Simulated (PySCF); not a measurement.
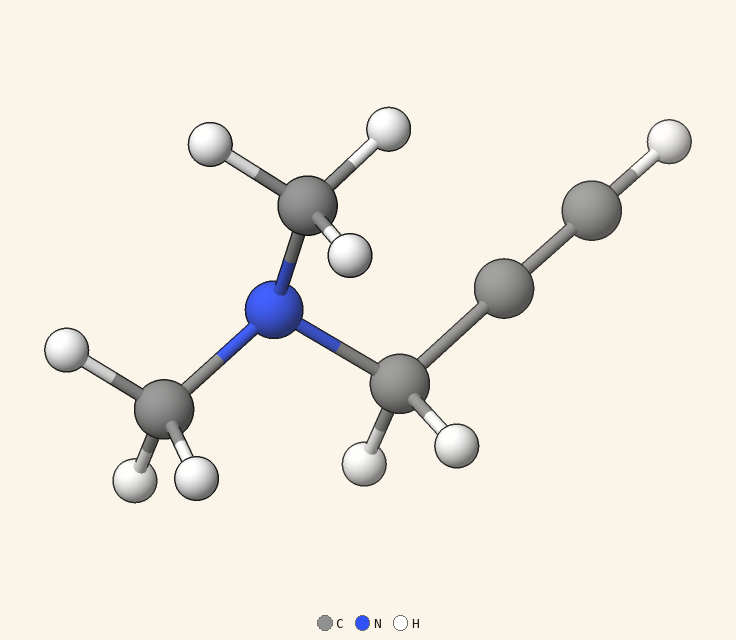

Figure made from data computed with PySCF.

A ball-and-stick model of a molecule.

Describe the molecule.

Formula C5H9N. SMILES: `C#CCN(C)C`. It has no ring. Among its groups: tertiary amine, alkyne. The point group is C1. Coordination: 2 C linear; 3 C tetrahedral; 1 N trigonal pyramidal.

The PBE0-D3(BJ)/def2-SVP geometry optimisation behind this (15 atoms in its input) took 23 s (wall time) on one thread (processor not recorded).
